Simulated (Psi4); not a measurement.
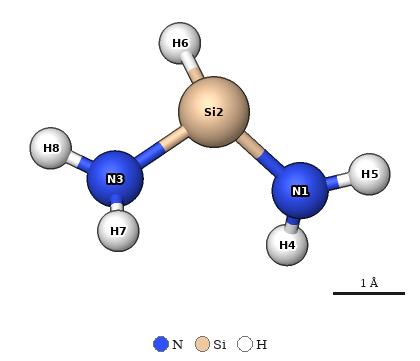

The input geometry (ball-and-stick view, seen at a tilt; atoms are numbered from 1 in the order of the input). Bond lengths as drawn: H–N 1.00 to 1.01 Å, H–Si 1.50 Å and N–Si 1.71 to 1.72 Å.

## Single-point calculation of SiN2H5 (charge +1)

System: SiN2H5, charge +1.
Method: M06-2X/def2-SVPD, RKS (Psi4 1.11).

The geometry is that of the parent species in another charge or spin state. The geometry comes from this level: PBE0-D4/def2-TZVP.

### Input file (h5n2si.dat)
```
memory 2.2 GB

molecule {
  1 1
  N     -1.027000     0.622100    -0.768300
  Si     0.527700     0.579900    -0.050700
  N      0.789500    -1.052600     0.425100
  H     -1.817900     0.144500    -0.364600
  H     -1.296600     1.349400    -1.406800
  H      0.716400     1.354100     1.225100
  H      0.730800    -1.794000    -0.255200
  H      1.468900    -1.260500     1.139500
  units angstrom
  symmetry c1
}

set {
  reference            rks
  puream               true
  e_convergence        1e-09
  d_convergence        1e-08
  scf_type             pk
  dft_radial_points    99
  dft_spherical_points 590
}

E, wfn = energy('m06-2x/def2-SVPD', return_wfn=True)
oeprop(wfn, 'WIBERG_LOWDIN_INDICES', 'QUADRUPOLE', 'LOWDIN_CHARGES')
```

Machine: 1 thread of AMD EPYC (Zen 3), 176 GiB of memory available, shared host.

Launch command:
```bash
psi4 h5n2si.dat h5n2si.out -n 1
```

### What the program printed
```
Psi4 1.11 release

   => Loading Basis Set <=

    Name: DEF2-SVPD
    Role: ORBITAL
    Keyword: BASIS

         ---------------------------------------------------------
                                   SCF
                              RKS Reference
                        1 Threads,   2098 MiB Core
         ---------------------------------------------------------

  ==> Geometry <==

    Molecular point group: c1
    Full point group: C1

    Geometry (in Angstrom), charge = 1, multiplicity = 1:

       Center              X                  Y                   Z               Mass
    ------------   -----------------  -----------------  -----------------  -----------------
         N           -1.211158251002     0.458432014943    -0.671881969493    14.003074004430
         SI           0.343541748998     0.416232014943     0.045718030507    27.976926534650
         N            0.605341748998    -1.216267985057     0.521518030507    14.003074004430
         H           -2.002058251002    -0.019167985057    -0.268181969493     1.007825032230
         H           -1.480758251002     1.185732014943    -1.310381969493     1.007825032230
         H            0.532241748998     1.190432014943     1.321518030507     1.007825032230
         H            0.546641748998    -1.957667985057    -0.158781969493     1.007825032230
         H            1.284741748998    -1.424167985057     1.235918030507     1.007825032230

  Running in c1 symmetry.

  Rotational constants: A =      0.74426  B =      0.24165  C =      0.19226 [cm^-1]
  Rotational constants: A =  22312.49190  B =   7244.37708  C =   5763.74222 [MHz]
  Nuclear repulsion =  111.028710907775093

  Charge       = 1
  Multiplicity = 1
  Electrons    = 32
  Nalpha       = 16
  Nbeta        = 16

  ==> Algorithm <==

  SCF Algorithm Type is PK.
  DIIS enabled.
  MOM disabled.
  Fractional occupation disabled.
  Guess Type is SAD.
  Energy threshold   = 1.00e-09
  Density threshold  = 1.00e-08
  Integral threshold = 1.00e-12

  ==> Primary Basis <==

  Basis Set: DEF2-SVPD
    Blend: DEF2-SVPD
    Number of shells: 46
    Number of basis functions: 104
    Number of Cartesian functions: 110
    Spherical Harmonics?: true
    Max angular momentum: 2

  ==> DFT Potential <==

   => LibXC <=

    Version 7.1.2

   => Composite Functional: M06-2X <=

    Deriv               =              1
    GGA                 =           TRUE
    Meta                =           TRUE

    Exchange Hybrid     =           TRUE
    MP2 Hybrid          =          FALSE

   => Exchange Functionals <=

    1.0000   XC_HYB_MGGA_X_M06_2X

   => Exact (HF) Exchange <=

    0.5400               HF

   => Correlation Functionals <=

    1.0000   XC_MGGA_C_M06_2X

   => LibXC Density Thresholds  <==

    XC_MGGA_C_M06_2X:  1.00E-12
    XC_HYB_MGGA_X_M06_2X:  1.00E-15

   => Molecular Quadrature <=

    Radial Scheme          =       TREUTLER
    Pruning Scheme         =           NONE
    Nuclear Scheme         =       TREUTLER

    Blocking Scheme        =         OCTREE
    BS radius alpha        =              1
    Pruning alpha          =              1
    Radial Points          =             99
    Spherical Points       =            590
    Total Points           =         447674
    Total Blocks           =           3199
    Max Points             =            256
    Max Functions          =            103
    Weights Tolerance      =       1.00E-15

  ==> Integral Setup <==

  Using in-core PK algorithm.
   Calculation information:
      Number of atoms:                   8
      Number of AO shells:              46
      Number of primitives:             78
      Number of atomic orbitals:       110
      Number of basis functions:       104

      Integral cutoff                 1.00e-12
      Number of threads:                 1

  Performing in-core PK
  Using 29817060 doubles for integral storage.
  We computed 576105 shell quartets total.
  Whereas there are 584821 unique shell quartets.

  ==> DiskJK: Disk-Based J/K Matrices <==

    J tasked:                  Yes
    K tasked:                  Yes
    wK tasked:                  No
    Memory [MiB]:              892
    Schwarz Cutoff:          1E-12

  Cached 20.0% of DFT collocation blocks in 0.590 [GiB].

  Minimum eigenvalue in the overlap matrix is 3.4884378083E-04.
  Reciprocal condition number of the overlap matrix is 4.3852870091E-05.
    Using symmetric orthogonalization.

  ==> Pre-Iterations <==

  SCF Guess: Superposition of Atomic Densities via on-the-fly atomic UHF (no occupation information).

   -------------------------
    Irrep   Nso     Nmo
   -------------------------
     A        104     104
   -------------------------
    Total     104     104
   -------------------------

  ==> Iterations <==

                        Total Energy        Delta E     RMS |[F,P]|

   @RKS iter SAD:  -401.23079719422287   -4.01231e+02   0.00000e+00
   @RKS iter   1:  -401.24160255544916   -1.08054e-02   7.26771e-03 ADIIS/DIIS
   @RKS iter   2:  -400.94360723253385    2.97995e-01   1.01404e-02 ADIIS/DIIS
   @RKS iter   3:  -401.49726925073594   -5.53662e-01   1.13916e-03 ADIIS/DIIS
   @RKS iter   4:  -401.50303993984909   -5.77069e-03   6.87980e-04 ADIIS/DIIS
   @RKS iter   5:  -401.50525614842638   -2.21621e-03   9.94556e-05 DIIS
   @RKS iter   6:  -401.50531756007524   -6.14116e-05   2.95154e-05 DIIS
   @RKS iter   7:  -401.50532286569103   -5.30562e-06   5.81666e-06 DIIS
   @RKS iter   8:  -401.50532319315261   -3.27462e-07   1.34137e-06 DIIS
   @RKS iter   9:  -401.50532322698632   -3.38337e-08   4.37576e-07 DIIS
   @RKS iter  10:  -401.50532323401751   -7.03119e-09   1.36958e-07 DIIS
   @RKS iter  11:  -401.50532323473220   -7.14692e-10   3.47531e-08 DIIS
   @RKS iter  12:  -401.50532323476057   -2.83649e-11   8.59763e-09 DIIS
  Energy and wave function converged.

  ==> Post-Iterations <==

   Electrons on quadrature grid:
      Ntotal   =   31.9999998105 ; deviation = -1.895e-07

    Orbital Energies [Eh]
    ---------------------

    Doubly Occupied:

       1A    -67.321394     2A    -14.991881     3A    -14.965407
       4A     -5.848505     5A     -4.164204     6A     -4.159381
       7A     -4.158477     8A     -1.182567     9A     -1.149125
      10A     -0.839289    11A     -0.794953    12A     -0.777420
      13A     -0.709920    14A     -0.668531    15A     -0.589181
      16A     -0.546970

    Virtual:

      17A     -0.313960    18A     -0.146993    19A     -0.137366
      20A     -0.104039    21A     -0.079919    22A     -0.063444
      23A     -0.053112    24A     -0.046293    25A     -0.036403
      26A     -0.030882    27A      0.012561    28A      0.019532
      29A      0.025549    30A      0.036378    31A      0.051254
      32A      0.056334    33A      0.076283    34A      0.080024
      35A      0.099049    36A      0.101275    37A      0.134698
      38A      0.148570    39A      0.163374    40A      0.182273
      41A      0.211702    42A      0.215155    43A      0.223092
      44A      0.225543    45A      0.242186    46A      0.247746
      47A      0.254799    48A      0.270401    49A      0.288163
      50A      0.297622    51A      0.324974    52A      0.367991
      53A      0.370070    54A      0.383369    55A      0.400633
      56A      0.409132    57A      0.438763    58A      0.456116
      59A      0.505934    60A      0.572895    61A      0.589475
      62A      0.628757    63A      0.649914    64A      0.690352
      65A      0.703039    66A      0.766850    67A      0.810952
      68A      0.839925    69A      0.885240    70A      0.915823
      71A      0.925740    72A      0.968631    73A      0.995821
      74A      1.151612    75A      1.172981    76A      1.309507
      77A      1.344031    78A      1.425144    79A      1.481105
      80A      1.521875    81A      1.556952    82A      1.572928
      83A      1.616195    84A      1.646330    85A      1.688657
      86A      1.731748    87A      1.748396    88A      1.846751
      89A      1.900266    90A      1.949562    91A      2.037528
      92A      2.065985    93A      2.132293    94A      2.185272
      95A      2.432688    96A      2.462229    97A      2.480380
      98A      2.499214    99A      2.630570   100A      2.699238
     101A      3.044024   102A      3.082352   103A      3.280778
     104A      3.298864

    Final Occupation by Irrep:
              A
    DOCC [    16 ]
    NA   [    16 ]
    NB   [    16 ]

  @RKS Final Energy:  -401.50532323476057

   => Energetics <=

    Nuclear Repulsion Energy =            111.0287109077750927
    One-Electron Energy =                -765.1913016186440473
    Two-Electron Energy =                 269.9698679537120256
    DFT Exchange-Correlation Energy =     -17.3126004776036666
    Empirical Dispersion Energy =           0.0000000000000000
    VV10 Nonlocal Energy =                  0.0000000000000000
    Total Energy =                       -401.5053232347605672

Computation Completed

Properties will be evaluated at   0.000000,   0.000000,   0.000000 [a0]

Properties computed using the SCF density matrix

 Multipole Moments:

 ------------------------------------------------------------------------------------
     Multipole            Electronic (a.u.)      Nuclear  (a.u.)        Total (a.u.)
 ------------------------------------------------------------------------------------

 L = 1.  Multiply by 2.5417464519 to convert [e a0] to [Debye]
 Dipole X            :          1.5222986           -1.0399584            0.4823402
 Dipole Y            :          1.1935389           -0.9494806            0.2440583
 Dipole Z            :         -0.8800698            0.7702429           -0.1098269
 Magnitude           :                                                    0.5516145

 ------------------------------------------------------------------------------------

	total time  =         48 seconds =       0.80 minutes

Properties will be evaluated at   0.000000,   0.000000,   0.000000 [a0]
OEProp: No title given, name of density matrix used for the following properties is 'SCF density'

 Multipole Moments:

 ------------------------------------------------------------------------------------
     Multipole            Electronic (a.u.)      Nuclear  (a.u.)        Total (a.u.)
 ------------------------------------------------------------------------------------

 L = 1.  Multiply by 2.5417464519 to convert [e a0] to [Debye]
 Dipole X            :          1.5222986           -1.0399584            0.4823402
 Dipole Y            :          1.1935389           -0.9494806            0.2440583
 Dipole Z            :         -0.8800698            0.7702429           -0.1098269
 Magnitude           :                                                    0.5516145

 L = 2.  Multiply by 1.3450342976 to convert [e a0^2] to [Debye ang]
 Quadrupole XX       :        -93.6398357           81.8460767          -11.7937591
 Quadrupole XY       :         37.6704055          -39.3609124           -1.6905069
 Quadrupole XZ       :        -43.7501057           45.7372323            1.9871266
 Quadrupole YY       :        -93.6041892           81.9057141          -11.6984751
 Quadrupole YZ       :         25.5702574          -27.6920772           -2.1218198
 Quadrupole ZZ       :        -51.3961838           36.3578840          -15.0382998
 Traceless XX        :        -14.0930995           15.1428517            1.0497522
 Traceless YY        :        -14.0574529           15.2024892            1.1450362
 Traceless ZZ        :         28.1505524          -30.3453409           -2.1947885

 ------------------------------------------------------------------------------------
  Lowdin Charges: (a.u.)
   Center  Symbol    Alpha    Beta     Spin     Total
       1     N     3.48470  3.48470  0.00000  0.03059
       2    SI     6.44070  6.44070  0.00000  1.11860
       3     N     3.46034  3.46034  0.00000  0.07932
       4     H     0.52107  0.52107  0.00000 -0.04215
       5     H     0.53135  0.53135  0.00000 -0.06270
       6     H     0.51427  0.51427  0.00000 -0.02855
       7     H     0.52301  0.52301  0.00000 -0.04603
       8     H     0.52455  0.52455  0.00000 -0.04910

  Total alpha = 16.00000, Total beta = 16.00000, Total charge =  1.00000

  Wiberg Bond Indices using Orthogonal Lowdin Orbitals:

  Irrep: 1 Size: 8 x 8

                 1                   2                   3                   4                   5

    1     0.00000000000000     1.32361522933223     0.20302598875199     1.17300524477809     1.21071495089953
    2     1.32361522933223     0.00000000000000     1.40400547272781     0.16824888173919     0.16441399121670
    3     0.20302598875199     1.40400547272781     0.00000000000000     0.02395601359275     0.01509006235362
    4     1.17300524477809     0.16824888173919     0.02395601359275     0.00000000000000     0.16738914455846
    5     1.21071495089953     0.16441399121670     0.01509006235362     0.16738914455846     0.00000000000000
    6     0.10362898258876     0.90498465351228     0.14960747319573     0.00913863049108     0.00861462341426
    7     0.02226415504980     0.17023509565559     1.17461010956913     0.00321937858786     0.00175394912556
    8     0.01569850484243     0.17333670485549     1.17444339692261     0.00178792856163     0.00109551853540

                 6                   7                   8

    1     0.10362898258876     0.02226415504980     0.01569850484243
    2     0.90498465351228     0.17023509565559     0.17333670485549
    3     0.14960747319573     1.17461010956913     1.17444339692261
    4     0.00913863049108     0.00321937858786     0.00178792856163
    5     0.00861462341426     0.00175394912556     0.00109551853540
    6     0.00000000000000     0.01020190224453     0.02152781553733
    7     0.01020190224453     0.00000000000000     0.16372232029944
    8     0.02152781553733     0.16372232029944     0.00000000000000

  Atomic Valences:

 #  #
 Irrep: 1
      1:    4.051953056242820
      2:    4.308840029039291
      3:    4.144738517113643
      4:    1.546745222309043
      5:    1.569072240103514
      6:    1.207704080983957
      7:    1.546006910531898
      8:    1.551612189554333

    Psi4 run time: 0:00:47.82
```

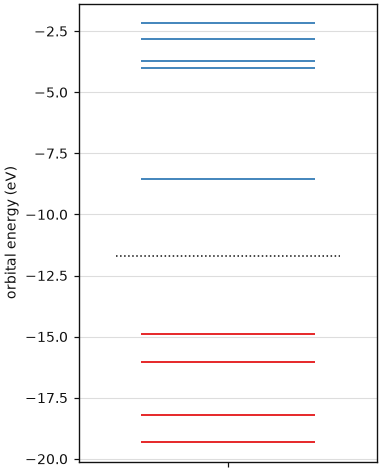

Orbital energies near the frontier; the dotted line parts filled from empty levels, and levels within 0.02 eV of each other stand side by side. Highest filled −14.88 eV, lowest empty −8.54 eV, 6.34 eV apart.

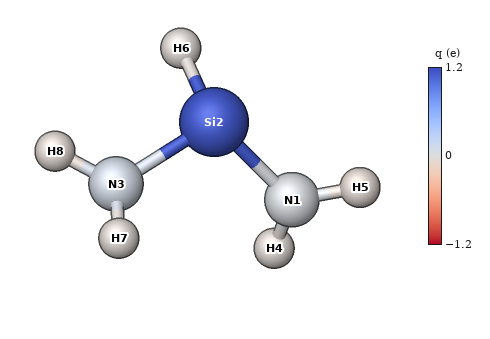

Löwdin charges, as the colour of each atom (ball-and-stick view, seen at a tilt; atoms are numbered from 1 in the order of the input). By element: N +0.03 to +0.08, Si +1.12 and H −0.06 to −0.03 e.

### Key numbers

| quantity | value |
| --- | --- |
| outcome | converged |
| total energy | −401.505323 hartree |
| basis functions | 104 |
| HOMO | −14.88 eV |
| LUMO | −8.54 eV |
| wall time | 49 s |
| peak memory | 1.1 GiB |
